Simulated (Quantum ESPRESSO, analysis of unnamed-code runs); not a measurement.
# Vibrations at Al_In in InP (F-43m) from displaced atoms (Quantum ESPRESSO)

Aim: the highest vibrational modes at Al_In in InP (F-43m), charge 0, from forces under small displacements. Model: a cell of 64 host atoms with 1 In taken out and 1 Al put in.

Main program and level: Quantum ESPRESSO 7.5; Quantum ESPRESSO plane-wave DFT, PBE, GBRV 1.5 PBE potentials; relaxation and finite-displacement force constants of a defect supercell.

## Step 1: The starting structure

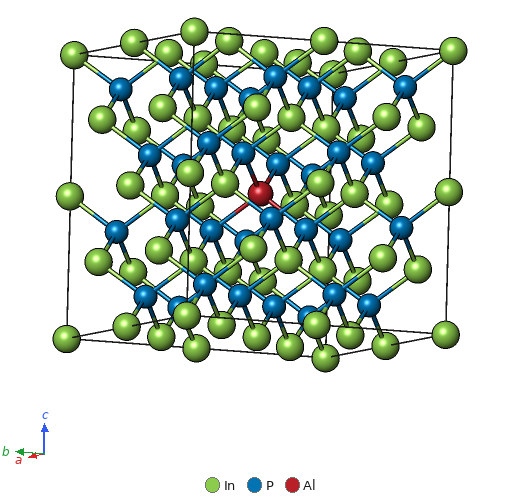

The starting structure, seen from a free direction (indium green, phosphorus blue, aluminium red). Bonds to atoms that aren't drawn are left out. Some periodic images of atoms are drawn too.

The cell holds 64 atoms: 31 In, 32 P and 1 Al. Its edges and angles: a = 11.874 Å, b = 11.874 Å, c = 11.874 Å, α = 90.0°, β = 90.0°, γ = 90.0°. It derives from InP. Nearest the centre at fractional (0.500, 0.500, 0.500): Al57 at 0.04 Å, P8 at 2.56 Å, P53 at 2.57 Å, P31 at 2.59 Å, P46 at 2.59 Å, In59 at 4.17 Å, In42 at 4.18 Å, In27 at 4.18 Å.

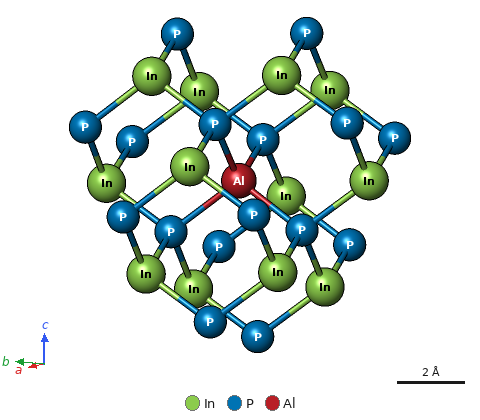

The atoms within 5 Å of the centre.

The host's cell was relaxed beforehand at this level; the supercell's shortest repeat is 11.9 Å, and it is sampled at the zone centre.

## Step 2: Relaxation

Harmonic modes want a structure without forces; the start is slightly displaced and has no symmetry.

pw.in reads:

```
&CONTROL
  calculation = 'relax'
  prefix = 'pwscf'
  outdir = './tmp'
  pseudo_dir = './pseudo'
  tprnfor = .true.
  disk_io = 'low'
  nstep = 90
  forc_conv_thr = 0.00047
  etot_conv_thr = 0.0001
/
&SYSTEM
  ibrav = 0
  nat = 64
  ntyp = 3
  ecutwfc = 45
  ecutrho = 360
  nbnd = 291
  occupations = 'smearing'
  smearing = 'fd'
  degauss = 0.00073499
  nosym = .true.
/
&ELECTRONS
  conv_thr = 6d-08
  electron_maxstep = 100
  mixing_beta = 0.5
/
&IONS
  ion_dynamics = 'bfgs'
/
ATOMIC_SPECIES
In   114.8180 in_pbe_v1.4.uspp.F.UPF
P     30.9738 p_pbe_v1.5.uspp.F.UPF
Al    26.9815 al_pbe_v1.uspp.F.UPF
CELL_PARAMETERS angstrom
  11.8742398762    0.0000000000    0.0000000000
   0.0000000000    0.0000000000  -11.8742398762
   0.0000000000   11.8742398762    0.0000000000
ATOMIC_POSITIONS crystal
In    -0.0010130309    0.0003137400   -0.0016729816
In     0.0005311227    0.2498614146    0.2514350980
In     0.2493018745   -0.0009458447    0.2490086350
In     0.2520651213    0.2515579886    0.0003445721
P      0.1237894823    0.1247437110    0.3770212061
P      0.1228119001    0.3764694321    0.1248942717
P      0.3742050589    0.1259010851    0.1243835321
P      0.3756990491    0.3757445924    0.3749203074
In     0.0005174704    0.0020755308    0.5010483054
In    -0.0003243114    0.2502187364    0.7487610819
In     0.2483711563    0.0000478587    0.7500261369
In     0.2496155488    0.2505004830    0.4986762186
P      0.1236213910    0.1247160420    0.8732880478
P      0.1235986262    0.3740947787    0.6264783634
P      0.3724762805    0.1263917311    0.6253437637
P      0.3750417592    0.3775118616    0.8750551176
In    -0.0002948684    0.4987847636   -0.0003231239
In    -0.0014924494    0.7513882650    0.2509323231
In     0.2495815005    0.4981699065    0.2489382817
In     0.2507177888    0.7491891064    0.0030718587
P      0.1260674276    0.6257662952    0.3760619832
P      0.1249115374    0.8755009383    0.1267058636
P      0.3752384989    0.6242304141    0.1249731897
P      0.3745390331    0.8746938144    0.3748075306
In     0.0001301428    0.4988684121    0.4989073329
In    -0.0016402918    0.7516200933    0.7484827043
In     0.2512215169    0.5012266508    0.7495444655
In     0.2485649337    0.7513325156    0.5005319892
P      0.1233930615    0.6265117276    0.8757756198
P      0.1245926836    0.8755625649    0.6249914586
P      0.3749316664    0.6256529607    0.6266911906
P      0.3734091944    0.8752586685    0.8726797516
In     0.4995550153    0.0005864518    0.0003348731
In     0.4993953653    0.2506565807    0.2490888060
In     0.7502024046   -0.0001268820    0.2495195237
In     0.7524016534    0.2519909778    0.0006052406
P      0.6271898618    0.1261892297    0.3754393675
P      0.6261458194    0.3757771679    0.1250223033
P      0.8741997270    0.1249392142    0.1237450585
P      0.8763501707    0.3744683987    0.3745893816
In     0.5023693888   -0.0003253122    0.4984656820
In     0.4996128970    0.2512958899    0.7486619066
In     0.7499806912    0.0006715249    0.7505480731
In     0.7500687082    0.2496253723    0.5009123220
P      0.6260973378    0.1243835323    0.8755828528
P      0.6273074749    0.3748364470    0.6257872149
P      0.8758968285    0.1254266018    0.6238389274
P      0.8760020273    0.3730440495    0.8757968342
In     0.5000132299    0.4975401622   -0.0018472691
In     0.5013805846    0.7482620062    0.2486625618
In     0.7500409325    0.5005310074    0.2477085749
In     0.7493571330    0.7510005719    0.0020096210
P      0.6246796207    0.6254787331    0.3746503850
P      0.6238453062    0.8736397386    0.1252767591
P      0.8757882328    0.6264524918    0.1238283472
P      0.8751502920    0.8757960497    0.3741074206
Al     0.4978781447    0.4988420912    0.5024639366
In     0.4987697225    0.7483041183    0.7511472864
In     0.7469814236    0.5004901028    0.7493065517
In     0.7508189002    0.7502910898    0.4998465602
P      0.6249262630    0.6222714290    0.8773411929
P      0.6243370189    0.8715986625    0.6238299327
P      0.8737623486    0.6249537888    0.6242756563
P      0.8756104554    0.8745061024    0.8762999176
K_POINTS gamma
```

On the command line:

```console
> OMP_NUM_THREADS=1 mpirun -n 4 pw.x -in pw.in > pw.out
```

Output:

```text
[shortened: banners, details of potentials and solvers, and blank lines are left out]
     gamma-point specific algorithms are used
     one sub-group per band group will be used
     scalapack distributed-memory algorithm (size of sub-group:  2*  2 procs)
     bravais-lattice index     =            0
     lattice parameter (alat)  =      22.4391  a.u.
     unit-cell volume          =   11298.3248 (a.u.)^3
     number of atoms/cell      =           64
     number of atomic types    =            3
     number of electrons       =       566.00
     number of Kohn-Sham states=          291
     kinetic-energy cutoff     =      45.0000  Ry
     charge density cutoff     =     360.0000  Ry
     scf convergence threshold =      6.0E-08
     mixing beta               =       0.5000
     number of iterations used =            8  plain     mixing
     energy convergence thresh.=      1.0E-04
     force convergence thresh. =      4.7E-04
     Exchange-correlation= SLA  PW   PBE  PBE
                           (   1   4   3   4   0   0   0)
     nstep                     =           90
     crystal axes: (cart. coord. in units of alat)
               a(1) = (   1.000000   0.000000   0.000000 )
               a(2) = (   0.000000   0.000000  -1.000000 )
               a(3) = (   0.000000   1.000000   0.000000 )
     PseudoPot. # 1 for In read from file:
     in_pbe_v1.4.uspp.F.UPF
     Pseudo is Ultrasoft + core correction, Zval = 13.0
[...]
PseudoPot. # 2 for P  read from file:
     p_pbe_v1.5.uspp.F.UPF
     Pseudo is Ultrasoft + core correction, Zval =  5.0
[...]
PseudoPot. # 3 for Al read from file:
     al_pbe_v1.uspp.F.UPF
     Pseudo is Ultrasoft + core correction, Zval =  3.0
[...]
atomic species   valence    mass     pseudopotential
     In               13.00   114.81800     In( 1.00)
     P                 5.00    30.97380     P ( 1.00)
     Al                3.00    26.98150     Al( 1.00)
     No symmetry found
     site n.     atom                  positions (alat units)
         1        In     tau(   1) = (  -0.0010130  -0.0016730  -0.0003137  )
         2        In     tau(   2) = (   0.0005311   0.2514351  -0.2498614  )
         3        In     tau(   3) = (   0.2493019   0.2490086   0.0009458  )
         4        In     tau(   4) = (   0.2520651   0.0003446  -0.2515580  )
[...]
number of k points=     1  Fermi-Dirac smearing, width (Ry)=  0.0007
                       cart. coord. in units 2pi/alat
        k(    1) = (   0.0000000   0.0000000   0.0000000), wk =   2.0000000
     Dense  grid:   651820 G-vectors     FFT dimensions: ( 135, 135, 135)
     Smooth grid:   230332 G-vectors     FFT dimensions: (  96,  96,  96)
     starting charge     519.4924, renormalised to     566.0000
     Self-consistent Calculation
     iteration #  1     ecut=    45.00 Ry     beta= 0.50
     total energy              =   -4616.43772885 Ry
     estimated scf accuracy    <      74.04613025 Ry
     iteration #  2     ecut=    45.00 Ry     beta= 0.50
     total energy              =   -4640.98177488 Ry
     estimated scf accuracy    <       5.98664478 Ry
     iteration #  3     ecut=    45.00 Ry     beta= 0.50
     total energy              =   -4641.80536543 Ry
     estimated scf accuracy    <       0.70819742 Ry
[...]
estimated scf accuracy    <       0.00001859 Ry
     iteration # 10     ecut=    45.00 Ry     beta= 0.50
     total energy              =   -4641.95727980 Ry
     estimated scf accuracy    <       0.00000663 Ry
[... 141 further cycles ...]
     iteration #  8     ecut=    45.00 Ry     beta= 0.50
     total energy              =   -4642.00093729 Ry
     estimated scf accuracy    <          8.5E-10 Ry
     iteration #  9     ecut=    45.00 Ry     beta= 0.50
     End of self-consistent calculation
          k = 0.0000 0.0000 0.0000 ( 28778 PWs)   bands (ev):
    -7.8724  -7.8723  -7.8723  -7.8481  -7.8480  -7.8480  -7.8399  -7.8398
    -7.8397  -7.8190  -7.8176  -7.8176  -7.8165  -7.8164  -7.8163  -7.8149
    -7.8148  -7.8148  -7.8111  -7.8110  -7.8110  -7.8068  -7.8048  -7.8047
    -7.8046  -7.8025  -7.8024  -7.8003  -7.7720  -7.7719  -7.7716  -7.7175
[...]
the Fermi energy is     6.6839 ev
!    total energy              =   -4642.00093729 Ry
     estimated scf accuracy    <          1.3E-10 Ry
     smearing contrib. (-TS)   =      -0.00000000 Ry
     internal energy E=F+TS    =   -4642.00093729 Ry
     The total energy is F=E-TS. E is the sum of the following terms:
     one-electron contribution =   -1818.95029972 Ry
     hartree contribution      =    1283.50802349 Ry
     xc contribution           =   -1365.39636875 Ry
     ewald contribution        =   -2741.16229231 Ry
     convergence has been achieved in   9 iterations
     Forces acting on atoms (cartesian axes, Ry/au):
     atom    1 type  1   force =    -0.00018485    0.00004030    0.00001757
     atom    2 type  1   force =     0.00003135   -0.00005479   -0.00013610
     atom    3 type  1   force =    -0.00020248   -0.00026497    0.00007586
     atom    4 type  1   force =     0.00004935    0.00025873    0.00023989
[...]
Total force =     0.002303     Total SCF correction =     0.000039
     Energy error            =      2.1E-05 Ry
     Gradient error          =      5.1E-04 Ry/Bohr
     number of scf cycles    =  16
     number of bfgs steps    =  15
     energy             old  =   -4642.0009162891 Ry
     energy             new  =   -4642.0009372879 Ry
     CASE: energy            _new < energy            _old
     new trust radius        =       0.0029977050 bohr
     new conv_thr            =       0.0000000006 Ry
ATOMIC_POSITIONS (crystal)
In               0.0000216342       -0.0000180440       -0.0002283605
In               0.0002466073        0.2500168928        0.2500687377
In               0.2502348679        0.0005806970        0.2502440976
In               0.2499882924        0.2505001444        0.0001715294
[...]
Self-consistent Calculation
     iteration #  1     ecut=    45.00 Ry     beta= 0.50
     total energy              =   -4642.00094588 Ry
     estimated scf accuracy    <       0.00000739 Ry
     iteration #  2     ecut=    45.00 Ry     beta= 0.50
     total energy              =   -4642.00094672 Ry
     estimated scf accuracy    <       0.00000953 Ry
     iteration #  3     ecut=    45.00 Ry     beta= 0.50
     total energy              =   -4642.00094861 Ry
     estimated scf accuracy    <       0.00000072 Ry
[...]
estimated scf accuracy    <       0.00000005 Ry
     iteration #  6     ecut=    45.00 Ry     beta= 0.50
     total energy              =   -4642.00094883 Ry
     estimated scf accuracy    <          3.2E-09 Ry
     iteration #  7     ecut=    45.00 Ry     beta= 0.50
     total energy              =   -4642.00094883 Ry
     estimated scf accuracy    <          2.1E-09 Ry
     iteration #  8     ecut=    45.00 Ry     beta= 0.50
     End of self-consistent calculation
          k = 0.0000 0.0000 0.0000 ( 28778 PWs)   bands (ev):
    -7.8725  -7.8724  -7.8724  -7.8484  -7.8483  -7.8482  -7.8400  -7.8398
    -7.8397  -7.8191  -7.8179  -7.8176  -7.8165  -7.8165  -7.8165  -7.8151
    -7.8151  -7.8149  -7.8112  -7.8110  -7.8110  -7.8067  -7.8045  -7.8043
    -7.8042  -7.8024  -7.8023  -7.8000  -7.7720  -7.7720  -7.7717  -7.7176
[...]
the Fermi energy is     6.6841 ev
!    total energy              =   -4642.00094883 Ry
     estimated scf accuracy    <          2.5E-10 Ry
     smearing contrib. (-TS)   =      -0.00000000 Ry
     internal energy E=F+TS    =   -4642.00094883 Ry
     The total energy is F=E-TS. E is the sum of the following terms:
     one-electron contribution =   -1818.94332887 Ry
     hartree contribution      =    1283.50422789 Ry
     xc contribution           =   -1365.39642926 Ry
     ewald contribution        =   -2741.16541860 Ry
     convergence has been achieved in   8 iterations
     Forces acting on atoms (cartesian axes, Ry/au):
     atom    1 type  1   force =    -0.00011161    0.00006200    0.00006587
     atom    2 type  1   force =     0.00000984   -0.00018482   -0.00003082
     atom    3 type  1   force =    -0.00036534   -0.00033057    0.00015508
     atom    4 type  1   force =    -0.00015132    0.00017994    0.00027968
[...]
Total force =     0.001991     Total SCF correction =     0.000057
     Energy error            =      1.2E-05 Ry
     Gradient error          =      4.4E-04 Ry/Bohr
     bfgs converged in  17 scf cycles and  16 bfgs steps
     (criteria: energy <  1.0E-04 Ry, force <  4.7E-04 Ry/Bohr)
     End of BFGS Geometry Optimization
     Final energy             =   -4642.0009488293 Ry
Begin final coordinates
ATOMIC_POSITIONS (crystal)
In               0.0000216342       -0.0000180440       -0.0002283605
In               0.0002466073        0.2500168928        0.2500687377
In               0.2502348679        0.0005806970        0.2502440976
In               0.2499882924        0.2505001444        0.0001715294
[...]
End final coordinates
   JOB DONE.
```

The job ended after 42 min (4 MPI ranks of Arm Neoverse V1, shared host; peak memory 3.8 GiB).

The steps of the relaxation:

```tsv
step	energy less that of the first step (eV)
0	0.0000
1	-0.1826
2	-0.3299
3	-0.4714
4	-0.5387
5	-0.5511
6	-0.5623
7	-0.5752
8	-0.5864
9	-0.5892
10	-0.5905
11	-0.5920
12	-0.5932
13	-0.5934
14	-0.5937
15	-0.5940
16	-0.5941
```

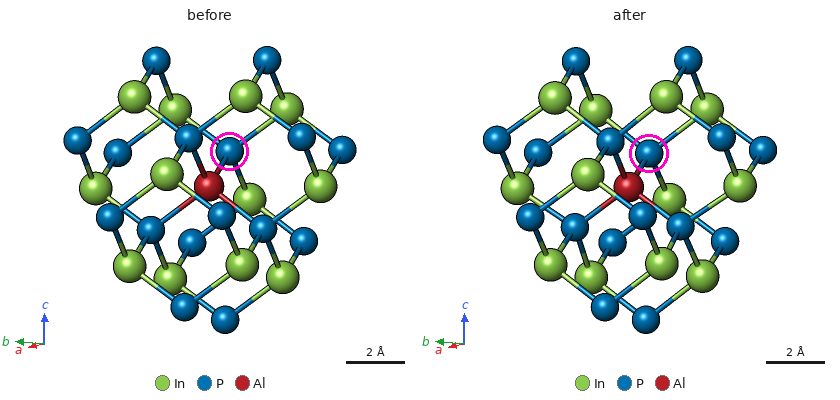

Before and after: the atoms that start within 5 Å of the centre. P46, which moves most, is ringed if it is among them.

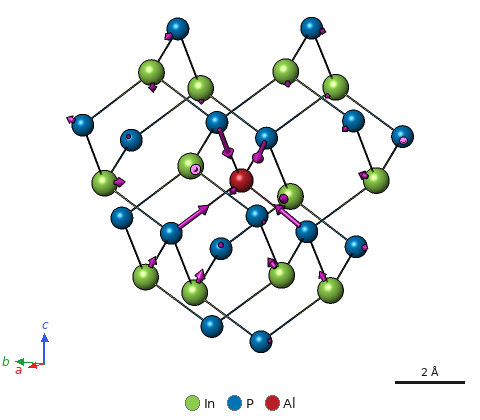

Displacements in the relaxation near the centre, exaggerated; the longest in the cell stands for 0.18 Å.

The atoms that moved most (Å):

```tsv
atom	dx	dy	dz	length
P46	-0.120	-0.100	-0.093	0.182
P31	0.089	-0.110	0.095	0.170
P53	-0.087	0.094	0.097	0.161
P8	0.081	0.091	-0.083	0.147
In51	-0.030	0.056	0.006	0.064
In28	0.047	-0.006	0.042	0.063
In19	0.032	0.043	-0.023	0.058
In60	-0.042	0.002	0.033	0.053
```

From the first step to the last the energy fell by 0.594 eV, and the largest move was 0.18 Å (P46).

## Step 3: Displaced atoms

Forces at +u and −u give one row of force constants by a central difference; the threshold is tighter, since small differences of forces are read.

5 atoms, those nearest to the centre (P8, P31, P46, P53 and Al57) are moved by ±0.015 Å along x, y and z, one at a time: 30 runs. The first:

pw.in reads:

```
&CONTROL
  calculation = 'scf'
  prefix = 'pwscf'
  outdir = './tmp'
  pseudo_dir = './pseudo'
  tprnfor = .true.
  disk_io = 'low'
/
&SYSTEM
  ibrav = 0
  nat = 64
  ntyp = 3
  ecutwfc = 45
  ecutrho = 360
  nbnd = 291
  occupations = 'smearing'
  smearing = 'fd'
  degauss = 0.00073499
  nosym = .true.
/
&ELECTRONS
  conv_thr = 1d-09
  electron_maxstep = 100
  mixing_beta = 0.5
  startingpot = 'file'
  startingwfc = 'file'
/
ATOMIC_SPECIES
In   114.8180 in_pbe_v1.4.uspp.F.UPF
P     30.9738 p_pbe_v1.5.uspp.F.UPF
Al    26.9815 al_pbe_v1.uspp.F.UPF
CELL_PARAMETERS angstrom
  11.8742398762    0.0000000000    0.0000000000
   0.0000000000    0.0000000000  -11.8742398762
   0.0000000000   11.8742398762    0.0000000000
ATOMIC_POSITIONS crystal
In     0.0000216342   -0.0000180440   -0.0002283605
In     0.0002466073    0.2500168928    0.2500687377
[... 5 atom lines left out ...]
P      0.3837761822    0.3827343866    0.3825522708
[... 22 atom lines left out ...]
P      0.3824181959    0.6176177874    0.6174641772
[... 12 atom lines left out ...]
In     0.7474323487    0.2528132896    0.4998499767
[... 1 atom line left out ...]
P      0.6171933811    0.3826521921    0.6174043920
[... 6 atom lines left out ...]
P      0.6173574080    0.6173505193    0.3825887704
[... 3 atom lines left out ...]
Al     0.4998302037    0.5001020137    0.5000444589
[... 6 atom lines left out ...]
P      0.8745375788    0.8750308904    0.8748752009
K_POINTS gamma
```

Output:

```text
[shortened: banners, details of potentials and solvers, and blank lines are left out]
[banner, memory and clock lines left out]
     gamma-point specific algorithms are used
     one sub-group per band group will be used
     bravais-lattice index     =            0
     lattice parameter (alat)  =      22.4391  a.u.
     unit-cell volume          =   11298.3248 (a.u.)^3
     number of atoms/cell      =           64
     number of atomic types    =            3
     number of electrons       =       566.00
     number of Kohn-Sham states=          291
     kinetic-energy cutoff     =      45.0000  Ry
     charge density cutoff     =     360.0000  Ry
     scf convergence threshold =      1.0E-09
     mixing beta               =       0.5000
     number of iterations used =            8  plain     mixing
     Exchange-correlation= SLA  PW   PBE  PBE
                           (   1   4   3   4   0   0   0)
     crystal axes: (cart. coord. in units of alat)
[...]
The initial density is read from file :
     ./tmp/pwscf.save/charge-density
     Self-consistent Calculation
     iteration #  1     ecut=    45.00 Ry     beta= 0.50
     total energy              =   -4641.99888273 Ry
     estimated scf accuracy    <       0.00601487 Ry
     iteration #  2     ecut=    45.00 Ry     beta= 0.50
[...]
total energy              =   -4642.00087395 Ry
     estimated scf accuracy    <          2.1E-09 Ry
     iteration # 11     ecut=    45.00 Ry     beta= 0.50
[...]
k = 0.0000 0.0000 0.0000 ( 28778 PWs)   bands (ev):
    -7.8726  -7.8725  -7.8724  -7.8486  -7.8484  -7.8482  -7.8401  -7.8399
[...]
the Fermi energy is     6.6841 ev
!    total energy              =   -4642.00087395 Ry
     estimated scf accuracy    <          8.8E-10 Ry
[...]
convergence has been achieved in  11 iterations
     Forces acting on atoms (cartesian axes, Ry/au):
     atom    1 type  1   force =    -0.00013593    0.00006772    0.00006008
[...]
Total force =     0.006516     Total SCF correction =     0.000107
```

Elapsed: 2.5 min, on 4 MPI ranks; peak memory 3.9 GiB; 9.9 min of CPU time.

Force on Al57 when it is itself moved (eV/Å):

```tsv
move	Fx	Fy	Fz
−x	0.1356	0.0016	-0.0021
+x	-0.1360	0.0012	-0.0020
−y	0.0000	0.1373	-0.0020
+y	-0.0004	-0.1344	-0.0022
−z	-0.0003	0.0015	0.1338
+z	-0.0001	0.0013	-0.1379
```

The 30 runs took 74 min together.

## Step 4: The modes

The force constants among the moved atoms are symmetrised, corrected on the diagonal by the sum over all atoms, weighted by the masses and diagonalised.

Frequencies (cm⁻¹): 177, 177, 177, 265, 265, 265, 286, 286, 288, 288, 288, 308, 376, 376, 376.

The highest, neighbours within 1.3 cm⁻¹ together:

```tsv
mode (cm⁻¹)	modes	mostly on	share
376	3	Al57	0.54
308	1	4 P atoms	1.00
288	3	4 P atoms	0.99
286	2	4 P atoms	1.00
265	3	4 P atoms	1.00
```

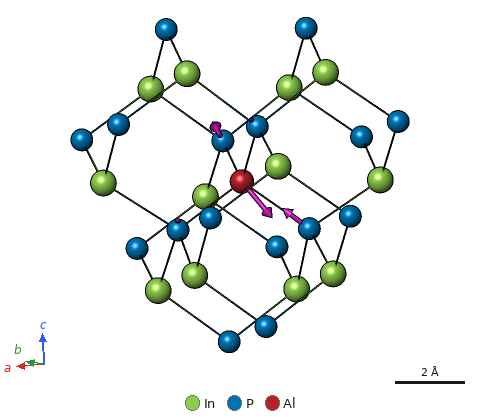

Displacements in the mode at 376 cm⁻¹; arrows are exaggerated.

## Step 5: What came out

```json
{"atoms displaced": "5", "highest modes": "376 (3 modes), 308, 288 (3 modes), 286 (2 modes) cm⁻¹", "highest mode lies on": "Al57, share 0.54"}
```

The highest mode lies at 376 cm⁻¹, with a share of 0.54 on Al57. In the relaxed cell the nearest neighbours of Al57 are P46 at 2.41 Å, P8 at 2.41 Å and P53 at 2.41 Å. The host's spectrum isn't part of this session; modes inside it are discrete here only because the other atoms are held. The runs told in this session's steps took 1.9 h of wall time together, on 4 MPI ranks. Limits: harmonic modes at zero temperature, one cell at the zone centre, and PBE's own bond lengths, which move frequencies by a few per cent; hydrogen in a bridge or a short hydrogen bond is strongly anharmonic, and modes on the outer displaced atoms depend on the cut.

[Logs are printed without paths, hosts, clocks, repeated set-up lines and the standing remarks that a program may print on its own settings, such as how far it seeks lower states.]

[Hosts, paths, dates, database ids (printed as entryN), source tags and the programs' standing remarks are cut or masked in the printed files.]
